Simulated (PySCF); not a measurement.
## Run report: C2H8BNO2, spin–spin coupling calculation

- system: C2H8BNO2
- method: OLYP/pcseg-1 indirect spin-spin coupling, non-relativistic, gas phase (PySCF 2.14.0)

The geometry comes from this level: GFN2-xTB. It belongs to a series of runs on one base structure; here: OLYP/pcseg-1; guess vsap. Figures and captions count atoms from 1; the log counts them from 0 in places.

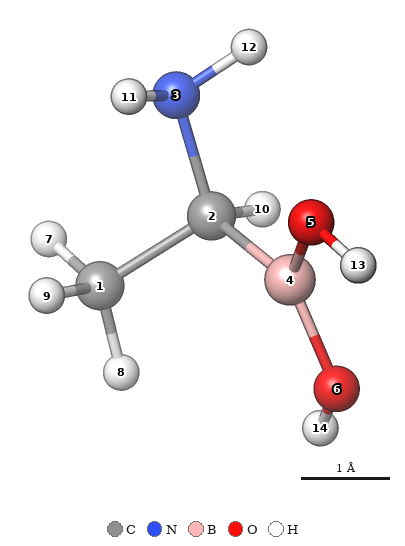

Fig. 1: The structure (ball-and-stick view, seen at a tilt; atoms are numbered from 1 in the order of the input). Bond lengths as drawn: B–C 1.62 Å, B–O 1.35 to 1.36 Å, C–C 1.54 Å, C–H 1.09 to 1.10 Å, C–N 1.47 Å, H–N 1.01 to 1.02 Å and H–O 0.96 Å.

**Summary**

```tsv
quantity	value
outcome	converged
total energy	−311.000618 hartree
HOMO	−4.65 eV
LUMO	−0.03 eV
dipole moment	1.94 D
hardware	1 CPU thread, shared host
wall time	18 s
peak memory	0.8 GiB
```

**Remarks**

Settings chosen away from the usual ones: OLYP/pcseg-1; guess vsap.

**Input**
```
{"job": {"kind": "j", "xc": "OLYP", "basis": "pcseg-1", "scf": {"guess": "vsap"}}, "charge": 0, "multiplicity": 1}
C     -1.461319    -0.416656    -0.449555
C     -0.224502     0.481748    -0.297857
N     -0.559162     1.547945     0.659361
B      1.095618    -0.372791     0.075638
O      1.729757    -0.106392     1.234960
O      1.610033    -1.348337    -0.723192
H     -2.328917     0.196369    -0.678463
H     -1.320007    -1.143945    -1.246133
H     -1.651810    -0.950834     0.478870
H     -0.069126     0.989718    -1.261522
H     -0.709850     1.128673     1.572436
H      0.240074     2.165407     0.760053
H      2.504144    -0.648408     1.392015
H      1.144387    -1.522970    -1.538778
```

The first line tells a small driver script what to run in PySCF; the rest is the geometry in Å.

Launched with:
```bash
OMP_NUM_THREADS=1 python <driver script> task.json out
```

**Log**
```
final grid: 110008 points
cycle   1  E = -303.8797641957  dE =  5.532e+00  |g| = 4.667e+00  |ddm| = 1.485e+01
cycle   2  E = -282.3182676269  dE =  2.156e+01  |g| = 8.265e+00  |ddm| = 1.642e+01
cycle   3  E = -306.8039165988  dE = -2.449e+01  |g| = 3.991e+00  |ddm| = 7.980e+00
cycle   4  E = -310.7106566458  dE = -3.907e+00  |g| = 1.016e+00  |ddm| = 3.798e+00
cycle   5  E = -310.8153016891  dE = -1.046e-01  |g| = 9.149e-01  |ddm| = 1.462e+00
cycle   6  E = -310.9932472510  dE = -1.779e-01  |g| = 1.678e-01  |ddm| = 8.043e-01
cycle   7  E = -310.9934195443  dE = -1.723e-04  |g| = 1.921e-01  |ddm| = 3.054e-01
cycle   8  E = -311.0004893078  dE = -7.070e-03  |g| = 2.270e-02  |ddm| = 1.499e-01
cycle   9  E = -311.0006123052  dE = -1.230e-04  |g| = 4.833e-03  |ddm| = 3.069e-02
cycle  10  E = -311.0006172540  dE = -4.949e-06  |g| = 2.067e-03  |ddm| = 6.427e-03
cycle  11  E = -311.0006181472  dE = -8.932e-07  |g| = 4.322e-04  |ddm| = 1.988e-03
cycle  12  E = -311.0006181876  dE = -4.035e-08  |g| = 1.396e-04  |ddm| = 5.127e-04
cycle  13  E = -311.0006181918  dE = -4.219e-09  |g| = 3.624e-05  |ddm| = 1.506e-04
cycle  14  E = -311.0006181921  dE = -3.221e-10  |g| = 8.019e-06  |ddm| = 4.526e-05
converged SCF energy = -311.0006181921

Indirect spin-spin couplings (Hz)
  i      j    bonds     total        FC       PSO       DSO        SD
  0 C    1 C    1     37.689    37.854    -0.383     0.218         -
  0 C    2 N    2     -4.580    -4.708     0.106    -0.004     0.026
  0 C    3 B    2      0.021     0.070    -0.058     0.073    -0.064
  0 C    4 O    3     -0.113    -0.094    -0.041     0.022         -
  0 C    5 O    3      0.121     0.131    -0.013     0.003         -
  0 C    6 H    1    134.239   132.927     0.631     0.680         -
  0 C    7 H    1    125.501   123.892     0.903     0.706         -
  0 C    8 H    1    130.012   128.516     0.782     0.715         -
  0 C    9 H    2     -4.587    -4.591     0.095    -0.092         -
  0 C   10 H    3      0.779     0.713     0.060     0.006         -
  0 C   11 H    3     10.493    10.689     0.386    -0.583         -
  0 C   12 H    4     -0.164    -0.036     0.261    -0.389         -
  1 C    2 N    1     -5.706    -4.749    -0.182    -0.089    -0.686
  1 C    3 B    1     75.664    75.855    -1.018     0.385     0.442
  1 C    4 O    2    -11.701   -11.874     0.187    -0.014         -
  1 C    5 O    2     -0.034    -0.481     0.451    -0.003         -
  1 C    6 H    2     -3.611    -3.656     0.124    -0.079         -
  1 C    7 H    2      0.479     0.387     0.157    -0.065         -
  1 C    8 H    2     -2.187    -2.205     0.068    -0.050         -
  1 C    9 H    1    130.969   129.410     0.458     1.101         -
  1 C   10 H    2     -1.588    -1.805     0.428    -0.212         -
  1 C   11 H    2     -0.080    -0.207     0.365    -0.239         -
  1 C   12 H    3      5.478     5.747     0.319    -0.588         -
  1 C   13 H    3      0.805     0.744    -0.098     0.160         -
  2 N    3 B    2      0.042    -0.001     0.056    -0.016     0.002
  2 N    4 O    3     -0.421    -0.352    -0.066     0.005    -0.007
  2 N    5 O    3     -0.038    -0.099     0.006    -0.016     0.070
  2 N    6 H    3     -1.051    -1.047     0.020    -0.036     0.012
  2 N    7 H    3     -6.971    -7.061    -0.090     0.185    -0.004
  2 N    8 H    3     -1.312    -1.251    -0.089     0.008     0.020
  2 N    9 H    2     -2.346    -2.172    -0.212     0.035     0.003
  2 N   10 H    1    -56.686   -53.829    -2.385    -0.303    -0.169
  2 N   11 H    1    -58.227   -55.369    -2.400    -0.290    -0.168
  3 B    4 O    1    -17.988   -22.094     4.470    -0.155    -0.209
  3 B    5 O    1    -15.613   -20.025     4.678    -0.154    -0.112
  3 B    6 H    3      7.119     7.183     0.299    -0.380     0.017
  3 B    7 H    3      0.615     0.604    -0.174     0.201    -0.017
  3 B    8 H    3      2.211     2.067    -0.135     0.282    -0.003
  3 B    9 H    2     -1.163    -1.372    -0.115     0.212     0.112
  3 B   10 H    3      1.420     1.513    -0.229     0.162    -0.027
  3 B   11 H    3      1.116     1.165    -0.219     0.186    -0.016
  3 B   12 H    2     -3.781    -2.308    -0.495    -0.896    -0.082
  3 B   13 H    2      1.213     2.719    -0.559    -0.891    -0.056
  4 O    6 H    4     -1.061    -1.110    -0.118     0.167         -
  4 O    9 H    3     -0.845    -0.915    -0.085     0.155         -
  4 O   12 H    1    -74.383   -63.456   -10.518    -0.409         -
  4 O   13 H    3     -1.210    -1.698     0.039     0.448         -
  5 O    9 H    3      0.003    -0.011    -0.017     0.031         -
  5 O   10 H    4      0.165     0.086    -0.069     0.147         -
  5 O   12 H    3     -0.477    -0.970     0.543    -0.049         -
  5 O   13 H    1    -80.859   -69.751   -10.710    -0.398         -
  6 H    7 H    2    -11.050   -10.512     2.038    -2.577         -
  6 H    8 H    2    -10.501   -10.014     1.988    -2.475         -
  6 H    9 H    3      3.415     3.441     0.220    -0.246         -
  6 H   10 H    4     -0.278    -0.118     0.391    -0.552         -
  6 H   11 H    4     -0.950    -0.296     1.343    -1.997         -
  6 H   13 H    5     -0.173     0.028     0.445    -0.646         -
  7 H    8 H    2    -10.677   -10.222     1.982    -2.436         -
  7 H    9 H    3      2.130     2.112     0.189    -0.171         -
  7 H   10 H    4     -0.929    -0.358     1.164    -1.736         -
  7 H   11 H    4      2.135     2.789     1.445    -2.100         -
  7 H   12 H    5     -0.442     0.033     0.843    -1.319         -
  7 H   13 H    5      0.741    -0.102    -1.803     2.646         -
  8 H    9 H    3     10.597    11.533     1.777    -2.713         -
  8 H   10 H    4      0.615     0.131    -0.970     1.454         -
  8 H   11 H    4     -0.879    -0.239     1.376    -2.016         -
  8 H   12 H    5     -0.299     0.085     0.695    -1.078         -
  9 H   10 H    3     10.235    11.350     2.369    -3.483         -
  9 H   11 H    3      0.965     0.988     0.369    -0.392         -
  9 H   12 H    4     -0.568     0.183     1.361    -2.112         -
 10 H   11 H    2     -7.684    -7.603     3.797    -3.879         -
 10 H   12 H    5     -0.683    -0.092     1.160    -1.751         -
 10 H   13 H    5     -0.453     0.028     0.852    -1.332         -
 11 H   12 H    5     -0.662    -0.077     1.143    -1.728         -
 11 H   13 H    5     -0.455    -0.017     0.778    -1.216         -
 12 H   13 H    4     -1.777    -0.532     1.889    -3.134         -
```
